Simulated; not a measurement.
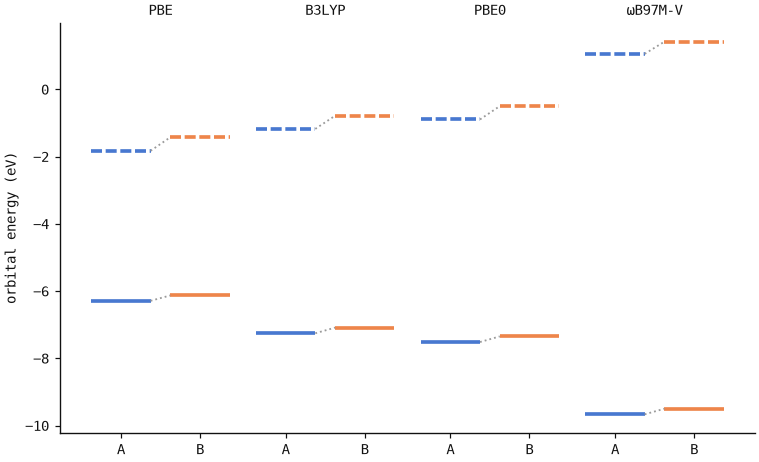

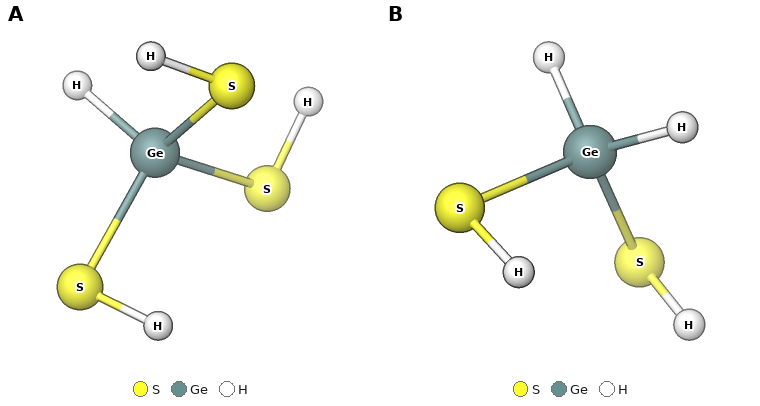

One change: A, GeH₄S₃ (SMILES [SH][GeH]([SH])[SH]), becomes B, GeH₄S₂ (SMILES [SH][GeH2][SH]). SH on Ge is replaced by H. HOMO (solid) and LUMO (dashed) computed in def2-TZVPP at PBE0-D4/def2-TZVP geometries, both minima by their frequencies, gas phase. Empty levels above zero depend strongly on the basis.

**What does the change do to HOMO and LUMO?**

PBE: the HOMO rises by 0.16 eV, the LUMO rises by 0.40 eV, and the separation goes from 4.46 to 4.71 eV. B3LYP: the HOMO rises by 0.17 eV, the LUMO rises by 0.39 eV, and the separation goes from 6.08 to 6.30 eV. PBE0: the HOMO rises by 0.17 eV, the LUMO rises by 0.40 eV, and the separation goes from 6.62 to 6.85 eV. ωB97M-V: the HOMO rises by 0.17 eV, the LUMO rises by 0.36 eV, and the separation goes from 10.72 to 10.92 eV.

**Do the functionals agree on the effect?**

They agree on the direction for both levels; the HOMO shift lies between 0.16 and 0.17 eV and the LUMO shift between 0.36 and 0.40 eV, while the separations themselves differ by up to 6.3 eV between functionals.
